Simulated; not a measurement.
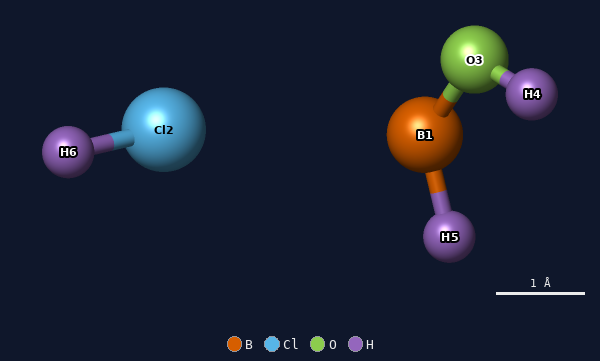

*The starting structure (ball-and-stick view, seen at a tilt; atoms are numbered from 1 in the order of the input).*

Bond lengths as drawn: B–H 1.21 Å, B–O 1.33 Å, Cl–H 1.33 Å and H–O 0.97 Å.

# Geometry relaxation of BH3ClO

- system: BH3ClO, multiplicity 2
- method: UKS PBE0-D4/6-31G*

It belongs to a series of runs on one base structure; here: end point B relaxed. Figures and captions count atoms from 1; the log counts them from 0 in places.

Input
```yaml
crystal:
  periodic: [false, false, false]
  atoms:
    - { symbol: B, position_ang: [0.07839, 0.264316, -0.350905] }
    - { symbol: Cl, position_ang: [-0.020469, 0.333839, 2.707255] }
    - { symbol: O, position_ang: [1.312406, -0.124066, -0.677646] }
    - { symbol: H, position_ang: [1.346528, -0.947068, -1.190679] }
    - { symbol: H, position_ang: [-0.939687, -0.288883, -0.687759] }
    - { symbol: H, position_ang: [-0.065668, -0.190038, 3.929833] }
magnetization:
  spin_polarized: true
  initial_magnetization: 1
basis:
  gaussian: { orbitals: "6-31G*" }
hamiltonian:
  xc: pbe0
  dispersion: d4
relax:
  f_tol: 0.03
  max_steps: 50
output:
  orbitals: {}
```

Run as:
```bash
dft run input.yaml --threads 2 --pin off --max-ram 3072MiB --backend cpu --events-out ev --progress --plain --runs-dir out
```

Output
```
The last accepted step is kept in [file] (removed where the run ends without a failure and the disk answers)
Engine: dft, x86_64-unknown-linux-gnu
Functional definition: PBE0
  parameter a = 0.25
  parameter kappa = 0.804
  parameter beta = 0.06672455060314922
  exchange = (1 - a)*pbe_x(kappa = kappa, mu = beta*pi^2/3) + a*exact_x
  correlation = pbe_c(beta = beta)
589 factors; integrals over basis functions are off by at most 3.4e-4 eV
mean field evaluation 1: about -15282.5094 eV, gradient 2.8e1 eV
mean field evaluation 2: about -15278.6052 eV, gradient 4.4e1 eV
mean field evaluation 4: about -15285.4115 eV, gradient 1.0e0 eV
mean field evaluation 8: about -15285.4297 eV, gradient 2.4e-2 eV
mean field evaluation 16: about -15285.4297 eV, gradient 3.0e-5 eV
mean field -15285.42969760 eV, -561.7291805504 hartree, gradient 3.0e-5 eV, S^2 0.752076; 0 other end points of the search recorded, 0 dependent functions left out
the calculation of the forces begins
reference -15285.42971774 eV, -561.7291812907 hartree; 17, 16 occupied and 38, 39 virtual orbitals, 589 factors
relax step   1: F+E_penalty+E_count = -15285.48637511 eV  Δ(F+E_penalty+E_count) = +0.000e0 eV  max|allowed force component| = 1.097e0 eV/Å  Δτ_max = 0.0000 Å  (27 SCF iters, accepted)
these checks for a lower state are left out or cut short: starts, cluster_reference, orbital_swaps, neighbouring_geometries, increment
589 factors; integrals over basis functions are off by at most 3.5e-4 eV
mean field -15285.45527989 eV, -561.7301206822 hartree, gradient 2.3e-5 eV, S^2 0.752025; 0 other end points of the search recorded, 0 dependent functions left out
the calculation of the forces begins
reference -15285.45530014 eV, -561.7301214264 hartree; 17, 16 occupied and 38, 39 virtual orbitals, 589 factors
relax step   2: F+E_penalty+E_count = -15285.50986986 eV  Δ(F+E_penalty+E_count) = -2.349e-2 eV  max|allowed force component| = 5.418e-1 eV/Å  Δτ_max = 0.0988 Å  (31 SCF iters, accepted)
these checks for a lower state are left out or cut short: starts, cluster_reference, orbital_swaps, neighbouring_geometries, increment
589 factors; integrals over basis functions are off by at most 3.6e-4 eV
mean field -15285.46386583 eV, -561.7304362097 hartree, gradient 2.3e-5 eV, S^2 0.752013; 0 other end points of the search recorded, 0 dependent functions left out
the calculation of the forces begins
reference -15285.46388644 eV, -561.7304369671 hartree; 17, 16 occupied and 38, 39 virtual orbitals, 589 factors
relax step   3: F+E_penalty+E_count = -15285.51623256 eV  Δ(F+E_penalty+E_count) = -6.363e-3 eV  max|allowed force component| = 7.784e-2 eV/Å  Δτ_max = 0.1231 Å  (29 SCF iters, accepted)
these checks for a lower state are left out or cut short: starts, cluster_reference, orbital_swaps, neighbouring_geometries, increment
589 factors; integrals over basis functions are off by at most 3.6e-4 eV
mean field evaluation 32: about -15285.4522 eV, gradient 1.5e-2 eV
mean field -15285.46411598 eV, -561.7304454026 hartree, gradient 2.5e-5 eV, S^2 0.752021; 0 other end points of the search recorded, 0 dependent functions left out
the calculation of the forces begins
reference -15285.46413653 eV, -561.7304461577 hartree; 17, 16 occupied and 38, 39 virtual orbitals, 589 factors
relax step   4: F+E_penalty+E_count = -15285.51718179 eV  Δ(F+E_penalty+E_count) = -9.492e-4 eV  max|allowed force component| = 5.506e-2 eV/Å  Δτ_max = 0.0513 Å  (30 SCF iters, accepted)
these checks for a lower state are left out or cut short: starts, cluster_reference, orbital_swaps, neighbouring_geometries, increment
589 factors; integrals over basis functions are off by at most 3.6e-4 eV
mean field -15285.46413430 eV, -561.7304460759 hartree, gradient 1.9e-5 eV, S^2 0.752019; 0 other end points of the search recorded, 0 dependent functions left out
the calculation of the forces begins
reference -15285.46415481 eV, -561.7304468295 hartree; 17, 16 occupied and 38, 39 virtual orbitals, 589 factors
relax step   5: F+E_penalty+E_count = -15285.51746204 eV  Δ(F+E_penalty+E_count) = -2.803e-4 eV  max|allowed force component| = 3.434e-2 eV/Å  Δτ_max = 0.0151 Å  (25 SCF iters, accepted)
these checks for a lower state are left out or cut short: starts, cluster_reference, orbital_swaps, neighbouring_geometries, increment
589 factors; integrals over basis functions are off by at most 3.6e-4 eV
mean field -15285.46434961 eV, -561.7304539885 hartree, gradient 2.0e-5 eV, S^2 0.752012; 0 other end points of the search recorded, 0 dependent functions left out
the calculation of the forces begins
reference -15285.46437004 eV, -561.7304547390 hartree; 17, 16 occupied and 38, 39 virtual orbitals, 589 factors
relax step   6: F+E_penalty+E_count = -15285.51778764 eV  Δ(F+E_penalty+E_count) = -3.256e-4 eV  max|allowed force component| = 1.265e-2 eV/Å  Δτ_max = 0.0294 Å  (30 SCF iters, accepted)
these checks for a lower state are left out or cut short: starts, cluster_reference, orbital_swaps, neighbouring_geometries, increment
589 factors; integrals over basis functions are off by at most 3.6e-4 eV
mean field -15285.46449739 eV, -561.7304594190 hartree, gradient 2.1e-5 eV, S^2 0.752009; 0 other end points of the search recorded, 0 dependent functions left out
the calculation of the forces begins
reference -15285.46451777 eV, -561.7304601682 hartree; 17, 16 occupied and 38, 39 virtual orbitals, 589 factors
relax step   7: F+E_penalty+E_count = -15285.51795663 eV  Δ(F+E_penalty+E_count) = -1.690e-4 eV  max|allowed force component| = 1.714e-2 eV/Å  Δτ_max = 0.0288 Å  (31 SCF iters, accepted)
these checks for a lower state are left out or cut short: starts, cluster_reference, orbital_swaps, neighbouring_geometries, increment
589 factors; integrals over basis functions are off by at most 3.7e-4 eV
mean field evaluation 64: about -15285.4648 eV, gradient 2.0e-5 eV
mean field -15285.46478716 eV, -561.7304700679 hartree, gradient 2.0e-5 eV, S^2 0.752010; 0 other end points of the search recorded, 0 dependent functions left out
the calculation of the forces begins
reference -15285.46480759 eV, -561.7304708188 hartree; 17, 16 occupied and 38, 39 virtual orbitals, 589 factors
relax step   8: F+E_penalty+E_count = -15285.51806754 eV  Δ(F+E_penalty+E_count) = -1.109e-4 eV  max|allowed force component| = 3.934e-2 eV/Å  Δτ_max = 0.0412 Å  (32 SCF iters, accepted)
these checks for a lower state are left out or cut short: starts, cluster_reference, orbital_swaps, neighbouring_geometries, increment
589 factors; integrals over basis functions are off by at most 3.7e-4 eV
mean field -15285.46473256 eV, -561.7304680616 hartree, gradient 1.5e-5 eV, S^2 0.752008; 0 other end points of the search recorded, 0 dependent functions left out
the calculation of the forces begins
reference -15285.46475298 eV, -561.7304688119 hartree; 17, 16 occupied and 38, 39 virtual orbitals, 589 factors
relax step   9: F+E_penalty+E_count = -15285.51813699 eV  Δ(F+E_penalty+E_count) = -6.945e-5 eV  max|allowed force component| = 2.968e-2 eV/Å  Δτ_max = 0.0186 Å  (26 SCF iters, accepted)
```

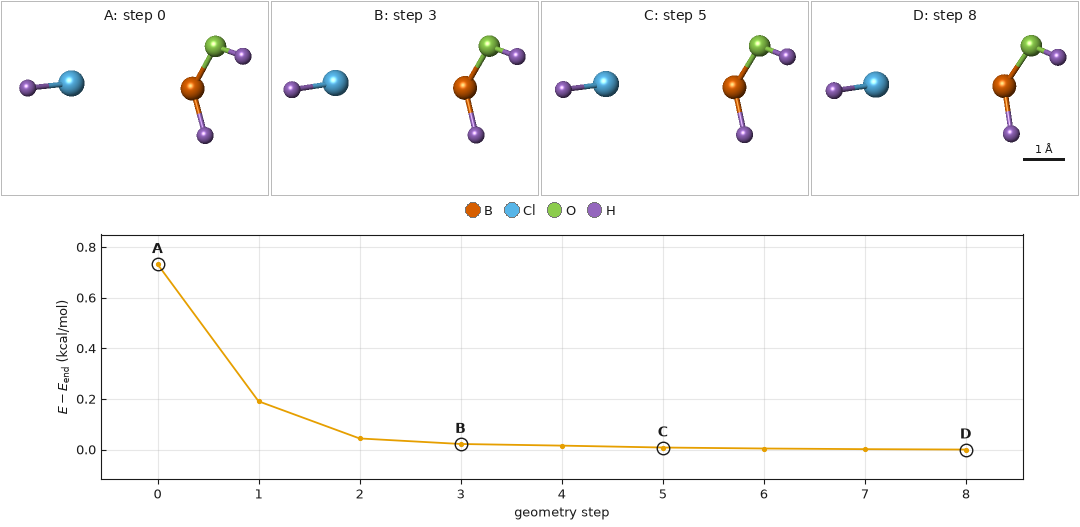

*Frames of the relaxation (ball-and-stick view, seen at a tilt) above the curves, on which the letters mark them (the first geometry is step 0 here and step 1 in the log).*

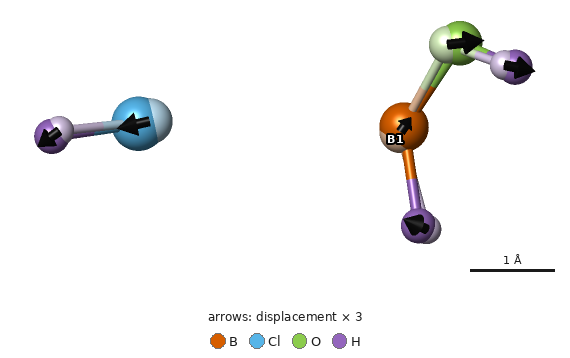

*Start (faint) and end (solid) with the displacements as black arrows, magnified 3 times (ball-and-stick view, seen at a tilt). The two geometries are laid on each other by the best rigid fit.*

The energy falls by 0.73 kcal/mol in 8 geometry steps. The largest force component goes from 1.1 to 0.03 eV/Å. The atom that moves furthest after the best rigid fit is O3 (0.15 Å). By element the largest moves are O 0.15 Å, Cl 0.13 Å, H 0.13 Å, B 0.07 Å. Among the contacts that change: Cl2–H6 1.331 → 1.287 Å. (Atoms are counted from 1 in the order of the input.)

```
589 factors; integrals over basis functions are off by at most 3.7e-4 eV
mean field -15285.46473256 eV, -561.7304680616 hartree, gradient 1.5e-5 eV, S^2 0.752008; 1 other end points of the search recorded, 0 dependent functions left out
the calculation of the forces begins
reference -15285.46475298 eV, -561.7304688119 hartree; 17, 16 occupied and 38, 39 virtual orbitals, 589 factors
Total energy: -15285.51815741 eV, -561.7324313883 hartree
Atom 0 at     0.141938     0.273279    -0.388138 Å, force    -0.025791    -0.012521    -0.007060 eV/Å
Atom 1 at    -0.063786     0.347920     2.833714 Å, force     0.000077    -0.004240     0.008085 eV/Å
Atom 2 at     1.339968    -0.122465    -0.825077 Å, force    -0.001471     0.012863     0.008209 eV/Å
Atom 3 at     1.331396    -0.958101    -1.318018 Å, force    -0.002395    -0.012982    -0.006984 eV/Å
Atom 4 at    -0.895992    -0.316712    -0.578759 Å, force     0.029681     0.013229     0.004624 eV/Å
Atom 5 at    -0.142023    -0.175821     4.006376 Å, force    -0.000101     0.003651    -0.006875 eV/Å
Dipole moment:    -0.015651    -0.497804     0.038089 e Å
```

Trajectory as extended XYZ (Å, eV, eV/Å), 9 frames, from step=1 to step=9
```
6
Properties=species:S:1:pos:R:3:forces:R:3 step=1 energy=-15285.48638
B     0.0784    0.2643   -0.3509   -0.0049   0.0728  -0.0393
Cl   -0.0205    0.3338    2.7073   -0.0471  -0.4628   1.0971
O     1.3124   -0.1241   -0.6776    0.0024  -0.0495   0.0213
H     1.3465   -0.9471   -1.1907    0.0164   0.0090  -0.0324
H    -0.9397   -0.2889   -0.6878   -0.0049  -0.0312   0.0241
H    -0.0657   -0.1900    3.9298    0.0381   0.4617  -1.0707
6
Properties=species:S:1:pos:R:3:forces:R:3 step=2 energy=-15285.50987
B     0.0921    0.2699   -0.3948    0.0097  -0.0132   0.0669
Cl   -0.0699    0.3306    2.7927    0.0145  -0.2221   0.5418
O     1.3233   -0.1423   -0.7052   -0.0190  -0.0003  -0.0926
H     1.3478   -0.9461   -1.2499    0.0143   0.0044   0.0489
H    -0.9291   -0.2912   -0.7108   -0.0029   0.0083  -0.0305
H    -0.0528   -0.1728    3.9981   -0.0165   0.2230  -0.5346
6
Properties=species:S:1:pos:R:3:forces:R:3 step=3 energy=-15285.51623
B     0.0992    0.2592   -0.4239    0.0535  -0.0240   0.0137
Cl   -0.0023    0.3508    2.8936   -0.0202  -0.0453   0.0684
O     1.3282   -0.1332   -0.7736   -0.0735  -0.0473  -0.0628
H     1.3488   -0.9439   -1.3101    0.0123   0.0612   0.0608
H    -0.9215   -0.3158   -0.7205    0.0126   0.0143  -0.0022
H    -0.1410   -0.1691    4.0646    0.0153   0.0411  -0.0778
6
Properties=species:S:1:pos:R:3:forces:R:3 step=4 energy=-15285.51718
B     0.1028    0.2625   -0.4109    0.0400  -0.0159  -0.0128
Cl   -0.0154    0.3143    2.8599   -0.0131  -0.0161   0.0524
O     1.3283   -0.1281   -0.7722   -0.0537  -0.0457  -0.0235
H     1.3463   -0.9449   -1.2986    0.0104   0.0528   0.0297
H    -0.9201   -0.3091   -0.7055    0.0074   0.0074   0.0093
H    -0.1304   -0.1467    4.0573    0.0090   0.0176  -0.0551
6
Properties=species:S:1:pos:R:3:forces:R:3 step=5 energy=-15285.51746
B     0.1061    0.2621   -0.4023    0.0211  -0.0074  -0.0091
Cl   -0.0222    0.3181    2.8490   -0.0080  -0.0012   0.0133
O     1.3290   -0.1288   -0.7703   -0.0313  -0.0333  -0.0184
H     1.3445   -0.9445   -1.2975    0.0094   0.0343   0.0189
H    -0.9188   -0.3083   -0.6917    0.0048   0.0054   0.0084
H    -0.1270   -0.1504    4.0430    0.0041   0.0022  -0.0131
6
Properties=species:S:1:pos:R:3:forces:R:3 step=6 energy=-15285.51779
B     0.1161    0.2619   -0.3923    0.0006   0.0084  -0.0125
Cl   -0.0460    0.3335    2.8415   -0.0021  -0.0027   0.0034
O     1.3325   -0.1298   -0.7790   -0.0088  -0.0127   0.0036
H     1.3411   -0.9477   -1.3016    0.0059   0.0064  -0.0035
H    -0.9138   -0.3073   -0.6649    0.0046  -0.0010   0.0110
H    -0.1184   -0.1625    4.0265   -0.0002   0.0016  -0.0020
6
Properties=species:S:1:pos:R:3:forces:R:3 step=7 energy=-15285.51796
B     0.1254    0.2660   -0.3901   -0.0154   0.0029  -0.0024
Cl   -0.0607    0.3383    2.8368    0.0019   0.0051  -0.0137
O     1.3358   -0.1293   -0.7912    0.0026   0.0119   0.0060
H     1.3379   -0.9512   -1.3067    0.0027  -0.0171  -0.0109
H    -0.9084   -0.3085   -0.6367    0.0111   0.0033   0.0056
H    -0.1186   -0.1672    4.0179   -0.0029  -0.0060   0.0154
6
Properties=species:S:1:pos:R:3:forces:R:3 step=8 energy=-15285.51807
B     0.1377    0.2725   -0.3937   -0.0270  -0.0222   0.0009
Cl   -0.0617    0.3417    2.8395   -0.0022  -0.0161   0.0388
O     1.3397   -0.1245   -0.8188   -0.0094   0.0175   0.0009
H     1.3337   -0.9562   -1.3185   -0.0002  -0.0152  -0.0034
H    -0.8996   -0.3152   -0.5969    0.0369   0.0195   0.0021
H    -0.1382   -0.1702    4.0186    0.0019   0.0163  -0.0393
6
Properties=species:S:1:pos:R:3:forces:R:3 step=9 energy=-15285.51814
B     0.1419    0.2733   -0.3881   -0.0258  -0.0125  -0.0071
Cl   -0.0638    0.3479    2.8337    0.0001  -0.0042   0.0081
O     1.3400   -0.1225   -0.8251   -0.0015   0.0129   0.0082
H     1.3314   -0.9581   -1.3180   -0.0024  -0.0130  -0.0070
H    -0.8960   -0.3167   -0.5788    0.0297   0.0132   0.0046
H    -0.1420   -0.1758    4.0064   -0.0001   0.0037  -0.0069
```

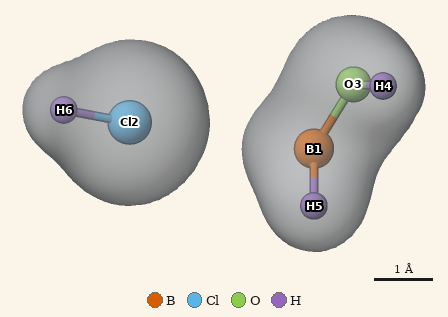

*Isosurface of the total electron density at 0.1 e/Å³ (grey), seen at a tilt.*

At this value the surface falls into two separate pieces. It is pinched off along the B···Cl (3.23 Å) contacts. On the grid the lowest density along these lines, outside the cores, is 0.06 e/Å³ (B···Cl, 3.23 Å), 1.6 e/Å³ (B–O, 1.34 Å), 2.3 e/Å³ (O–H, 0.97 Å) and 1.2 e/Å³ (B–H, 1.21 Å).

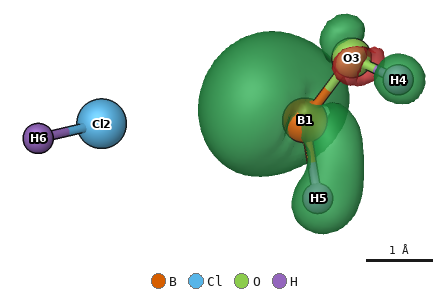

*Isosurfaces of the spin density at +0.03 (green) and −0.03 e/Å³ (red), seen at a tilt.*

The unpaired spin (1 electron) lies mostly on B1 (about 0.8) and H5 (about 0.1), in electrons by Hirshfeld's partition.

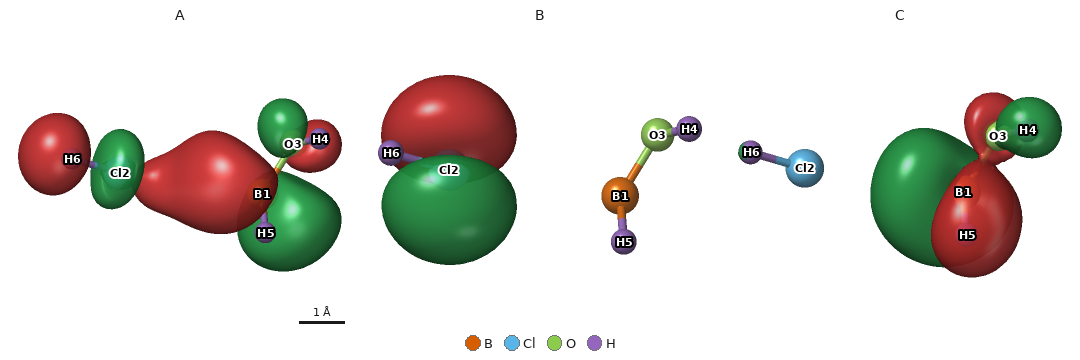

*Three frontier orbitals at ±0.1 Å⁻³ᐟ² (green and red are the two phases).*

B is the HOMO−1 (α) (−9.19 eV). C is the HOMO (α) (−5.26 eV). It lies mainly on B1 (70 %), H5 (10 %) and O3 (10 %). A is the LUMO (α) (−0.13 eV). It lies mainly on B1 (55 %), O3 (15 %), Cl2 (15 %) and H6 (10 %). The HOMO–LUMO gap is 5.13 eV between the orbital energies.

Summary

| quantity | value |
| --- | --- |
| outcome | converged |
| total energy | −15285.5182 eV |
| mean-field energy | −15285.4648 eV |
| ⟨S²⟩ | 0.752 |
| largest force (length of the vector) at the end | 0.033 eV/Å |
| hardware | 2 threads of Intel Xeon (Granite Rapids), 12 GiB of memory available, shared host |
| wall time | 7.2 s (CPU time 13 s) |
| peak memory | 0.17 GiB |
